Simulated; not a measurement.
# The band structure of 1T-SbSI 3 layers

1T-SbSI 3 layers, a = 4.021 Å in the plane. The plot shows bands taken from a PBE calculation by the program (a plane-wave cutoff of 420 eV and 12 × 12 × 1 k-points). Zero is the top of the valence band.

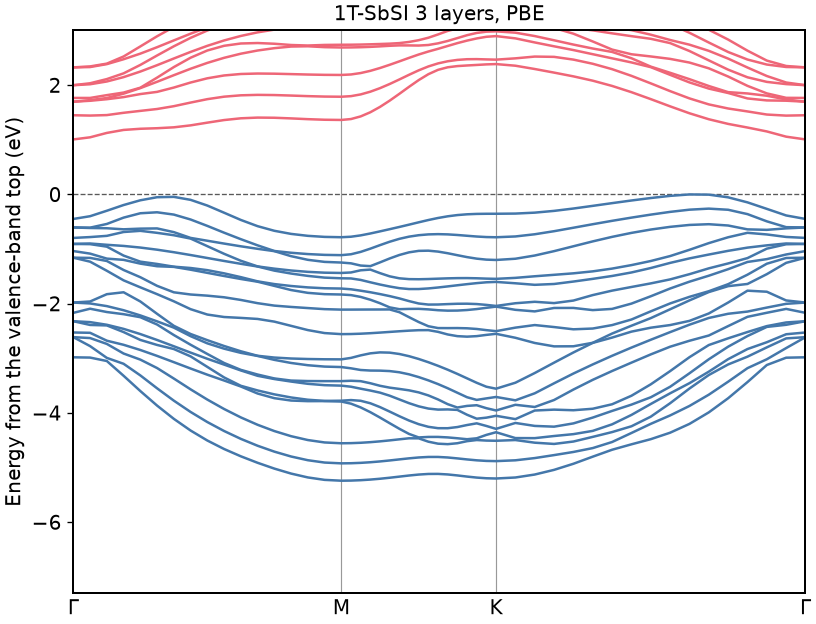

**Where on the path is the highest filled state?** Between Γ and K (about 38 % of the way from Γ).

**Where is the bottom of the conduction band?** At Γ.

**Is the gap on this path direct, and how large is it?** Indirect, 1.01 eV; the smallest vertical gap is 1.26 eV.

PBE as a rule gives too small a gap, so the measured one is probably larger. Spin–orbit coupling is left out.

Run time: 21 s on 4 threads of AMD EPYC 9R45 (Zen 5), shared host (SCF, bands and DOS, PBE-D4, SbSI, 9 atoms, k-mesh 12×12×1, cutoff 420 eV).
